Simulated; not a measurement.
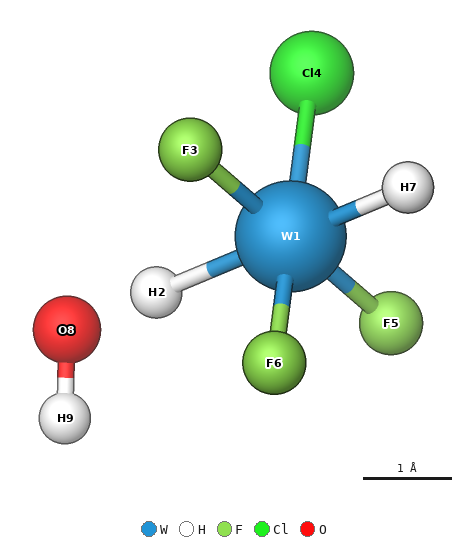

Figure 1. The input geometry of run A (ball-and-stick view, seen at a tilt; atoms are numbered from 1 in the order of the input). Sticks mark near contacts.

**Mending a geometry relaxation on WH₃ClOF₃**

System: WH₃ClOF₃, multiplicity 2.
Method of run A: UKS PBE/def2-SVP.

The run did not end well. The input holds or restrains some coordinates. Text and figures count atoms from 1; the logs count them from 0 in places.

The input, run A:
```yaml
crystal:
  periodic: [false, false, false]
  atoms:
    - { symbol: W, position_ang: [0.0, 0.0, 0.0] }
    - { symbol: H, position_ang: [0.0, 0.0, 1.97] }
    - { symbol: F, position_ang: [1.85, 0.0, 0.0] }
    - { symbol: Cl, position_ang: [0.0, 2.39, 0.0] }
    - { symbol: F, position_ang: [-1.85, 0.0, 0.0] }
    - { symbol: F, position_ang: [0.0, -1.85, 0.0] }
    - { symbol: H, position_ang: [0.0, 0.0, -1.72] }
    - { symbol: O, position_ang: [0.0, 0.0, 3.28] }
    - { symbol: H, position_ang: [-0.5144, -0.8011, 3.6171] }
magnetization:
  spin_polarized: true
  initial_magnetization: 1
basis:
  gaussian: { orbitals: def2-SVP }
hamiltonian:
  xc: pbe
relax:
  f_tol: 0.15
  max_steps: 25
  restrain:
    - { distance: [1, 7], at: 2.21, k: 30.0 }
    - { distance: [0, 1], at: 1.72, k: 30.0 }
```

Launched with:
```bash
dft run input.yaml --threads 4 --pin off --max-ram 5120MiB --backend cpu --events-out ev --progress --plain --runs-dir out
```

Hardware: 4 threads of Intel Xeon (Sapphire Rapids), 32 GiB of memory available, shared host.

Output, shortened to warnings, some set-up lines, iterations and results (run A):
```
Error: geometry relaxation did not converge after 25 steps: max|allowed force component| = 4.26e-1 eV/Å without the restraints, 3.60e-1 eV/Å with the forces of `relax.restrain` added, the figure compared with `relax.f_tol` (threshold 1.5e-1). Raise `relax.max_steps` over both its present limit and 25, loosen `relax.f_tol`, or start from a geometry closer to equilibrium; or lower a very stiff …
[...]
mean field evaluation 1: about -24556.0953 eV, gradient 6.0e1 eV
mean field evaluation 2: about -24159.6115 eV, gradient 2.0e2 eV
mean field evaluation 4: about -24497.9573 eV, gradient 9.9e1 eV
mean field evaluation 8: about -24571.4793 eV, gradient 5.5e-1 eV
mean field evaluation 16: about -24571.4135 eV, gradient 3.4e-5 eV
[... 26 lines ...]
relax step  22: F+E_penalty+E_count = -24572.29863462 eV  Δ(F+E_penalty+E_count) = -1.066e-1 eV  max|allowed force component| = 1.274e0 eV/Å  E_restraint = 0.00762340 eV  …
mean field evaluation 352: about -24572.3464 eV, gradient 1.8e0 eV
relax step  23: F+E_penalty+E_count = -24572.38372887 eV  Δ(F+E_penalty+E_count) = -8.509e-2 eV  max|allowed force component| = 5.530e-1 eV/Å  E_restraint = 0.00725997 eV  …
relax step  24: F+E_penalty+E_count = -24572.44173026 eV  Δ(F+E_penalty+E_count) = -5.800e-2 eV  max|allowed force component| = 5.292e-1 eV/Å  E_restraint = 0.00815601 eV  …
relax step  25: F+E_penalty+E_count = -24572.45943409 eV  Δ(F+E_penalty+E_count) = -1.770e-2 eV  max|allowed force component| = 4.264e-1 eV/Å  E_restraint = 0.00542367 eV  …
  distance H 1 - O 7 = 2.2032 Å
  distance W 0 - H 1 = 1.7377 Å
[...]
```

Question: What should be changed in this input?

Answer: The run did not converge: “geometry relaxation did not converge after 25 steps: max|allowed force component| = 4.26e-1 eV/Å without the restraints, 3.60e-1 eV/Å with the forces of `relax.restrain` added, the figure compared with `relax.f_tol` (threshold 1.5e-1). Raise `relax.max_steps` over both its present limit and 25, loosen `relax.f_tol`, or start from a geometry closer to equilibrium …” Its last values aren't those of a finished run.

A run of the same system that converges differs from this input as follows (lines with − go, lines with + come):
```diff
-    - { distance: [1, 7], at: 2.21, k: 30.0 }
-    - { distance: [0, 1], at: 1.72, k: 30.0 }
+    - { distance: [1, 7], at: 1.01, k: 30.0 }
+    - { distance: [0, 1], at: 2.92, k: 30.0 }
```

Output, shortened to warnings, some set-up lines, iterations and results (run B):
```
[...]
mean field evaluation 1: about -24556.0953 eV, gradient 6.0e1 eV
mean field evaluation 2: about -24159.6115 eV, gradient 2.0e2 eV
mean field evaluation 4: about -24497.9573 eV, gradient 9.9e1 eV
mean field evaluation 8: about -24571.4793 eV, gradient 5.5e-1 eV
mean field evaluation 16: about -24571.4135 eV, gradient 3.4e-5 eV
[... 24 lines ...]
relax step  18: F+E_penalty+E_count = -24574.31333148 eV  Δ(F+E_penalty+E_count) = -6.676e-3 eV  max|allowed force component| = 7.198e-1 eV/Å  E_restraint = 0.00338185 eV  …
relax step  19: F+E_penalty+E_count = -24574.32023490 eV  Δ(F+E_penalty+E_count) = -6.903e-3 eV  max|allowed force component| = 6.314e-1 eV/Å  E_restraint = 0.00434563 eV  …
mean field evaluation 256: about -24574.3656 eV, gradient 4.2e0 eV
relax step  20: F+E_penalty+E_count = -24574.32524986 eV  Δ(F+E_penalty+E_count) = -5.015e-3 eV  max|allowed force component| = 5.668e-1 eV/Å  E_restraint = 0.00516127 eV  …
mean field evaluation 288: about -24574.3252 eV, gradient 1.2e-4 eV
mean field -24574.32524986 eV, -903.0897958563 hartree, gradient 1.2e-5 eV, S^2 0.753118; 7 other end points of the search recorded, 0 dependent functions left out
the calculation of the forces begins
reference -24574.32531966 eV, -903.0897984217 hartree; 35, 34 occupied and 86, 87 virtual orbitals, 1263 factors
Total energy: -24574.32531966 eV, -903.0897984217 hartree
Atom 0 at    -0.119556     0.046866     0.025268 Å, force    -0.040735     0.013464    -0.023760 eV/Å
Atom 1 at     0.646568     0.208746     2.840586 Å, force    -0.566779    -0.156886    -0.199539 eV/Å
Atom 2 at     1.690995    -0.020541     0.459367 Å, force    -0.009877    -0.006143    -0.024032 eV/Å
Atom 3 at    -0.055219     2.370908    -0.125684 Å, force    -0.002129    -0.014243     0.002241 eV/Å
Atom 4 at    -1.959572     0.070226     0.222190 Å, force     0.023608     0.011523    -0.016181 eV/Å
Atom 5 at    -0.151823    -1.863336     0.255051 Å, force     0.004416     0.011305     0.005121 eV/Å
Atom 6 at     0.014614    -0.052264    -1.668623 Å, force     0.007716    -0.009130     0.012997 eV/Å
Atom 7 at    -0.227193    -0.040470     2.443518 Å, force     0.554451     0.054275     0.268062 eV/Å
Atom 8 at    -0.353213    -0.981235     2.695428 Å, force     0.029330     0.095836    -0.024909 eV/Å
Dipole moment:     0.180811    -0.219059     0.763640 e Å
```

The two runs side by side:

| quantity | run A | run B |
| --- | --- | --- |
| outcome | not converged | converged |
| total energy (hartree) | – | −903.089798 |
| ⟨S²⟩ | – | 0.753 |
| largest force (eV/Å) | – | 0.621 |
| basis functions | – | 121 |
| wall time (shared host) | 97 s | 71 s |
